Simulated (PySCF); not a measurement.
Single-point calculation of SnH2F2

The run: single-point calculation of SnH2F2, multiplicity 3, SMILES [F][SnH2][F]. Method and program: MP2/def2-SVP, UHF, core potentials def2-svp (PySCF 2.14.0).

The geometry is that of the parent species in another charge or spin state. The geometry comes from this level: PBE0-D4/def2-TZVP.

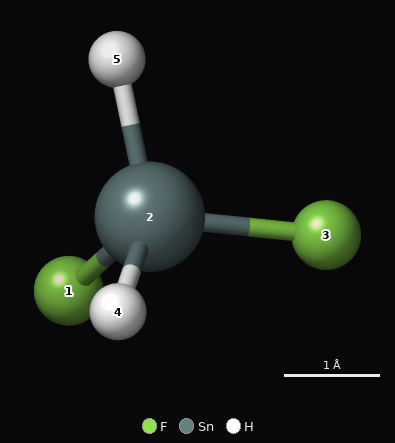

Fig. 1: The structure as given in the input (ball-and-stick view, seen at a tilt; atoms are numbered from 1 in the order of the input). Sticks mark near contacts. Bond lengths as drawn: F–Sn 1.91 Å and H–Sn 1.69 Å.

**Summary**

| quantity | value |
| --- | --- |
| outcome | converged |
| total energy | −413.476273 hartree |
| SCF energy | −412.988494 hartree |
| correlation energy | −0.487780 hartree |
| basis functions | 64 |
| ⟨S²⟩ | 2.009 |
| hardware | 1 thread of Arm Neoverse V1, 24 GiB of memory available, shared host |
| wall time | 1.5 s |
| peak memory | 0.15 GiB |

**Notes**

Also noted for this run: the logged alpha LUMO, the gap or both are in doubt.

**Input (job.py)**
```python
from pyscf import gto, scf, mp

molecule = gto.M(
    atom='''
F       -0.343500      -0.356300       1.741400
Sn       0.128900      -0.073200      -0.086200
F       -1.231200       1.110700      -0.712400
H       -0.087400      -1.547100      -0.889100
H        1.583200       0.792100      -0.095000
''',
    max_memory=1860,
    verbose=4,
    spin=2,
    charge=0,
    basis='def2-svp',
    ecp={'Sn': 'def2-svp'},
)

mf = scf.UHF(molecule)
mf.conv_tol = 0.0001
mf.kernel()

pt = mp.MP2(mf, frozen=6).run()
etot = pt.e_tot
print('Final energy', etot)
```

Launched with:
```bash
OMP_NUM_THREADS=1 python job.py
```

**Output**
```
PySCF version 2.14.0

[INPUT] num. atoms = 5
[INPUT] num. electrons = 42
[INPUT] charge = 0
[INPUT] spin (= nelec alpha-beta = 2S) = 2
[INPUT] symmetry False subgroup None
[INPUT] Mole.unit = angstrom
[INPUT] Symbol           X                Y                Z      unit          X                Y                Z       unit  Magmom
[INPUT]  1 F     -0.343500000000  -0.356300000000   1.741400000000 AA   -0.649120923788  -0.673309418183   3.290769073318 Bohr   0.0
[INPUT]  2 Sn     0.128900000000  -0.073200000000  -0.086200000000 AA    0.243585697456  -0.138327952318  -0.162894391938 Bohr   0.0
[INPUT]  3 F     -1.231200000000   1.110700000000  -0.712400000000 AA   -2.326630804565   2.098918806554  -1.346240891140 Bohr   0.0
[INPUT]  4 H     -0.087400000000  -1.547100000000  -0.889100000000 AA   -0.165162063287  -2.923595287315  -1.680155497351 Bohr   0.0
[INPUT]  5 H      1.583200000000   0.792100000000  -0.095000000000 AA    2.991814400411   1.496852063268  -0.179523981834 Bohr   0.0

nuclear repulsion = 144.609737094107
number of shells = 28
number of NR pGTOs = 123
number of NR cGTOs = 64
basis = def2-svp
ecp = {'Sn': 'def2-svp'}

******** <class 'pyscf.scf.uhf.UHF'> ********
method = UHF
initial guess = minao
damping factor = 0
level_shift factor = 0
DIIS = <class 'pyscf.scf.diis.CDIIS'>
diis_start_cycle = 1
diis_space = 8
diis_damp = 0
SCF conv_tol = 0.0001
SCF conv_tol_grad = None
SCF max_cycles = 50
direct_scf = True
direct_scf_tol = 1e-13
number electrons alpha = 22  beta = 20
Set gradient conv threshold to 0.01
init E= -389.419295098728
  alpha nocc = 22  HOMO = -0.561258445528601  LUMO = -0.512420866309313
  beta  nocc = 20  HOMO = -1.04487914191666  LUMO = -0.90306968457929

WARN: HOMO -0.561258445528601 >= LUMO -0.90306968457929

cycle= 1 E= -412.431307247453  delta_E=  -23  |g|= 1.09  |ddm|= 4.65
  alpha nocc = 22  HOMO = -0.021537735408117  LUMO = 0.146247172293576
  beta  nocc = 20  HOMO = -0.35710831201483  LUMO = -0.157756032777574

WARN: HOMO -0.021537735408117 >= LUMO -0.157756032777574

cycle= 2 E= -412.892448139599  delta_E= -0.461  |g|= 0.419  |ddm|= 2.78
  alpha nocc = 22  HOMO = -0.156186238336016  LUMO = 0.119683800838908
  beta  nocc = 20  HOMO = -0.489261419918428  LUMO = -0.193466196302825

WARN: HOMO -0.156186238336016 >= LUMO -0.193466196302825

cycle= 3 E= -412.94710703264  delta_E= -0.0547  |g|= 0.102  |ddm|= 0.39
  alpha nocc = 22  HOMO = -0.173023250112454  LUMO = 0.115296821213878
  beta  nocc = 20  HOMO = -0.487502677427526  LUMO = -0.184753675013063

WARN: HOMO -0.173023250112454 >= LUMO -0.184753675013063

cycle= 4 E= -412.95757475112  delta_E= -0.0105  |g|= 0.0528  |ddm|= 0.324
  alpha nocc = 22  HOMO = -0.181400009924026  LUMO = 0.11673889875334
  beta  nocc = 20  HOMO = -0.489298590942429  LUMO = -0.172376551495709
  HOMO = -0.181400009924  LUMO = -0.172376551496  gap/eV = 0.24554
cycle= 5 E= -412.96473028632  delta_E= -0.00716  |g|= 0.0368  |ddm|= 0.307
  alpha nocc = 22  HOMO = -0.196771714335355  LUMO = 0.117018182762392
  beta  nocc = 20  HOMO = -0.483799066605247  LUMO = -0.152538005816226
  HOMO = -0.196771714335  LUMO = -0.152538005816  gap/eV = 1.20366
cycle= 6 E= -412.974572125228  delta_E= -0.00984  |g|= 0.0271  |ddm|= 0.573
  alpha nocc = 22  HOMO = -0.196513226005912  LUMO = 0.117611434074124
  beta  nocc = 20  HOMO = -0.475262797398706  LUMO = -0.143473523185225
  HOMO = -0.196513226006  LUMO = -0.143473523185  gap/eV = 1.44328
cycle= 7 E= -412.981817704613  delta_E= -0.00725  |g|= 0.0201  |ddm|= 0.601
  alpha nocc = 22  HOMO = -0.225634223077087  LUMO = 0.112486949470107
  beta  nocc = 20  HOMO = -0.469239962859302  LUMO = -0.133909194274651
  HOMO = -0.225634223077  LUMO = -0.133909194275  gap/eV = 2.49597
cycle= 8 E= -412.987152374189  delta_E= -0.00533  |g|= 0.0119  |ddm|= 0.638
  alpha nocc = 22  HOMO = -0.198705369150165  LUMO = 0.114352528221723
  beta  nocc = 20  HOMO = -0.471480203224338  LUMO = -0.14142935104466
  HOMO = -0.19870536915  LUMO = -0.141429351045  gap/eV = 1.55856
cycle= 9 E= -412.987581713284  delta_E= -0.000429  |g|= 0.00928  |ddm|= 0.115
  alpha nocc = 22  HOMO = -0.216663698637376  LUMO = 0.111102343695393
  beta  nocc = 20  HOMO = -0.467307685136639  LUMO = -0.137838959529677
  HOMO = -0.216663698637  LUMO = -0.13783895953  gap/eV = 2.14493
cycle= 10 E= -412.988460360917  delta_E= -0.000879  |g|= 0.00462  |ddm|= 0.345
  alpha nocc = 22  HOMO = -0.211614604858834  LUMO = 0.111320818670407
  beta  nocc = 20  HOMO = -0.467751236579911  LUMO = -0.137820066841535
  HOMO = -0.211614604859  LUMO = -0.137820066842  gap/eV = 2.00805
cycle= 11 E= -412.988489780283  delta_E= -2.94e-05  |g|= 0.00151  |ddm|= 0.0376
  alpha nocc = 22  HOMO = -0.209299390909777  LUMO = 0.111592381511697
  beta  nocc = 20  HOMO = -0.468318683442153  LUMO = -0.138574211204265
  HOMO = -0.20929939091  LUMO = -0.138574211204  gap/eV = 1.92453
```

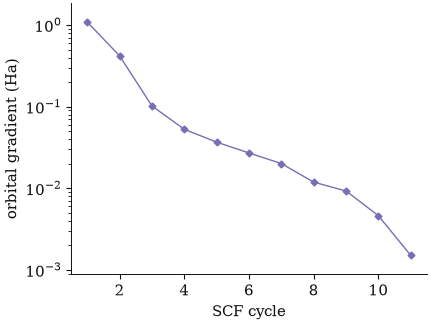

Fig. 2: Convergence of the self-consistent field: orbital gradient against the SCF cycle. The residual falls at every step.

```
Extra cycle  E= -412.988493513421  delta_E= -3.73e-06  |g|= 0.000788  |ddm|= 0.0128
converged SCF energy = -412.988493513421  <S^2> = 2.0090554  2S+1 = 3.0060309

******** <class 'pyscf.mp.ump2.UMP2'> ********
nocc = (np.int64(16), np.int64(14)), nmo = (58, 58)
frozen orbitals 6
E(UMP2) = -413.476273453824  E_corr = -0.48777994040382
E(SCS-UMP2) = -413.457725944235  E_corr = -0.46923243081471
E_corr(same-spin) = -0.133965574234471
E_corr(oppo-spin) = -0.353814366169349
Final energy -413.47627345382443
```
